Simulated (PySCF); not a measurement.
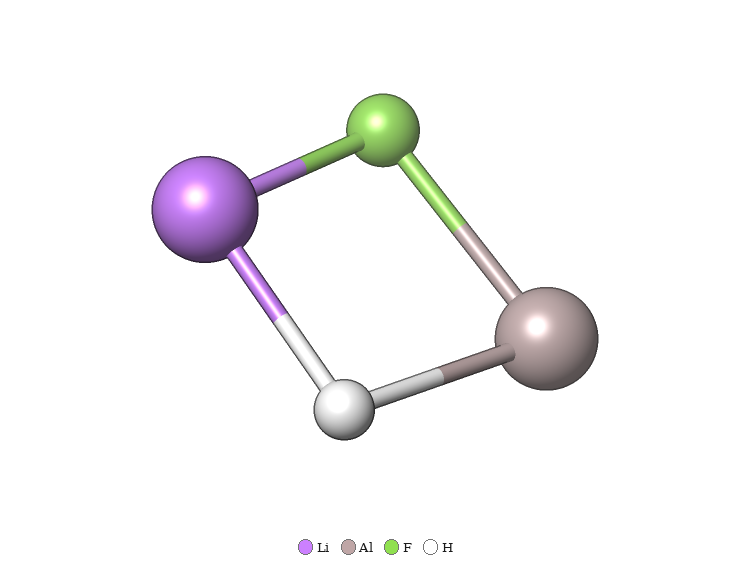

A ball-and-stick model of a molecule.

Computed geometry: PBE0-D4/def2-TZVP optimisation. No frequency run is at hand to confirm it as a minimum.

> Give the formula.

AlFHLi, 4 atoms: 1 aluminium, 1 fluorine, 1 hydrogen and 1 lithium.

> How many sets of symmetry-equivalent atoms are there?

4: 1 Li, 1 Al, 1 F, 1 H.

> Which point group does it belong to?

Cs.

> Count the bonded pairs by element.

1 Al–F, 1 F–Li, 1 Li–H, 1 Al–H. Sticks follow a distance rule.

Time and hardware: the PBE0-D4/def2-TZVP run behind this (4 atoms in its input) needed 41 s (wall time) on 2 threads of Arm Neoverse V1. The host was shared with other jobs.
